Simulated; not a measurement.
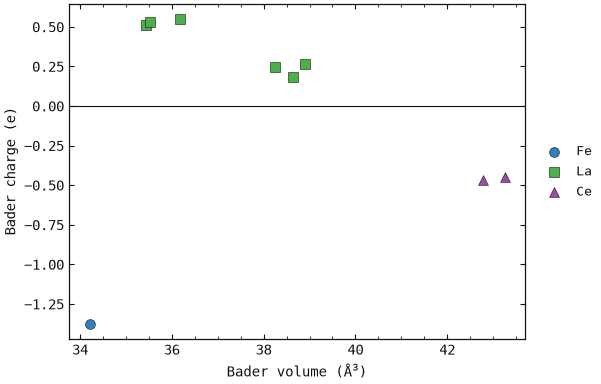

Bader charges of the atoms (positive: electrons lost), against the volumes of their basins.

System: La6Ce2Fe, space group P1 (No. 1), 9 atoms in the cell; a = 9.90 Å, b = 9.78 Å, c = 4.17 Å, α = 90.62°, β = 87.72°, γ = 121.60°.

Method: DFT with PBE, PAW plane waves, spin-polarised, 2×2×4 k mesh, 420 eV cutoff, Fermi-Dirac smearing of 0.1 eV.

Q: What are the charges by element?

A: The Bader charges are La from +0.19 to +0.55 e, Ce −0.46 e and Fe −1.38 e. Summed over the cell, La gives up most (2.3 e) and Fe takes most (1.4 e).

Q: Which atoms take the most room?

A: Ce has the largest basins, 43.0 Å³ on average, and Fe the smallest, 34.2 Å³.

Q: Are all La atoms alike?

A: The charges of the La atoms differ by up to 0.37 e, so they sit on unlike sites.

The run may have settled in a state above the lowest, so this need not be the ground state. The structure was built from a prototype or by substitution, so it need not be a known phase.

Timing: the run behind this (9 atoms in its input) took 2.2 min of wall time on 2 threads (processor not recorded). The program was a development build.
